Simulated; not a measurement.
# FH3Si···H2Se: what the fields show

```yaml
atoms:
  - { symbol: Si, position_ang: [-0.1745, -0.0921, -1.3938] }
  - { symbol: F, position_ang: [0.2912, 1.3018, -0.7495] }
  - { symbol: H, position_ang: [-1.3867, -0.5610, -0.6851] }
  - { symbol: H, position_ang: [0.9317, -1.0672, -1.2697] }
  - { symbol: H, position_ang: [-0.4796, 0.1664, -2.8223] }
  - { symbol: Se, position_ang: [0.6833, -0.4583, 2.3781] }
  - { symbol: H, position_ang: [-0.7091, -0.1710, 2.7391] }
  - { symbol: H, position_ang: [0.8435, 0.8814, 1.8030] }
```

Geometry: PBE0-D4/def2-TZVP.

The calculation used RKS PBE0-D4/def2-TZVPPD.

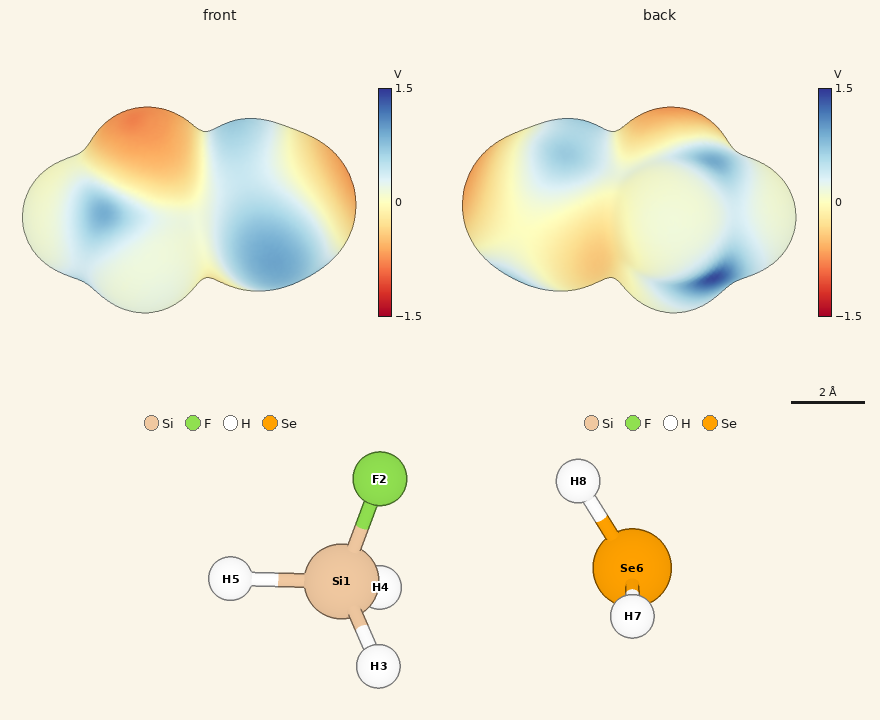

Figure 1. The electrostatic potential painted on the density surface at 0.001 e/bohr³, seen from the front and from behind; the colour scale runs from red (negative) to blue (positive). The bare structure is drawn below in the same view.

Question: Where is the surface potential most negative and most positive?

Answer: The most negative region (about −0.7 V) lies over F2, the most positive (about +1.3 V) over Si1.

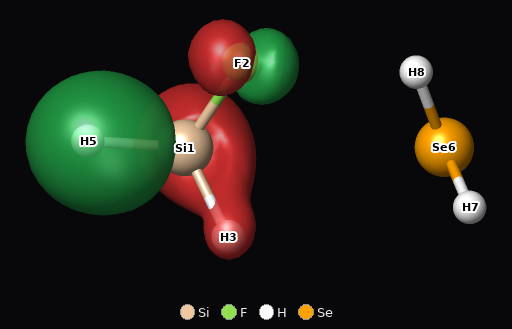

Figure 2. The HOMO−1 at ±0.15 Å⁻³ᐟ² (green and red are the two phases), seen across its widest extent.

Question: Describe this orbital and give its energy.

Answer: It lies mainly on Si1 (about 35 %), H5 (about 30 %), H4 (about 15 %) and F2 (about 15 %). Its energy is −9.67 eV.

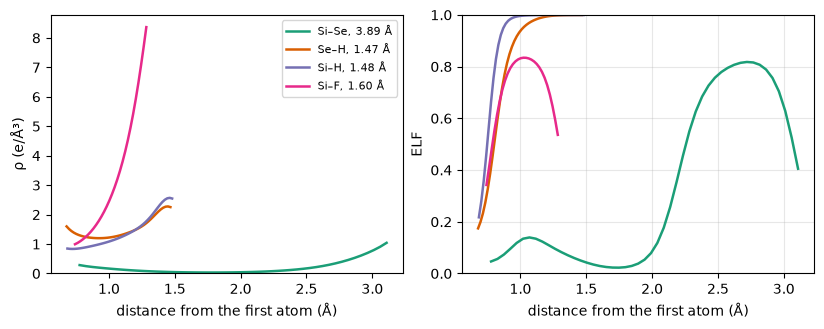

Figure 3. Electron density and electron localisation function along straight lines between neighbouring atoms. The curves leave out the atomic cores.

Question: Compare the contacts.

Answer: Si1···Se6 (3.89 Å): the density falls to about 0.03 e/Å³ on the way; the ELF dips to about 0 between them: a weak contact between the two molecules.
Se–H (1.47 Å): ρ at the midpoint is about 1.4 e/Å³; the ELF climbs to about 1 towards the hydrogen, as it does in any bond to H.
Si–H (1.48 Å): ρ at the midpoint is about 0.84 e/Å³; the ELF climbs to about 1 towards the hydrogen.
Si–F (1.60 Å): ρ is about 1.2 e/Å³ halfway; the ELF peaks at about 0.85 in the valence shell of F, 0.6 Å from its nucleus, and is about 0.55 at the midpoint.

Run time: the PBE0-D4/def2-TZVPPD run behind this (8 atoms in its input) took 2.6 s (wall time) on 4 threads of Arm Neoverse V1. Command: `dft run in.yaml --threads 4 --pin off --events-out ev --progress --plain --max-ram 9574MiB`. The host was shared, and the program was a development build.
